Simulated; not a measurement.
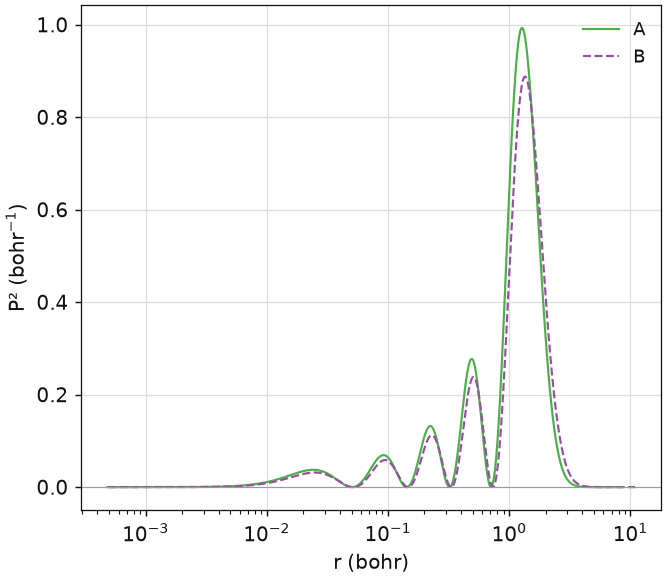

Two nuclei with the same 101 electrons, [Rn] 5f14 7s1 (high spin), were computed: No⁺; Rf³⁺. Method: scalar-relativistic Kohn-Sham, LDA (Slater exchange, VWN5 correlation), spin-polarised, spherical densities, finite nucleus; computed with the in-house radial solver.

The plot shows P² of the 6p down orbital in both runs (large components where relativistic).

Which curve belongs to which run?

A is Rf³⁺ (⟨r⟩ = 1.43 bohr, eigenvalue −61.7 eV); B is No⁺ (⟨r⟩ = 1.56 bohr, eigenvalue −32.9 eV). The larger nuclear charge pulls the orbital in.

Timing: of two timed runs behind this, the shorter needed 16 s of wall time and the longer 23 s, on one thread (processor not recorded).
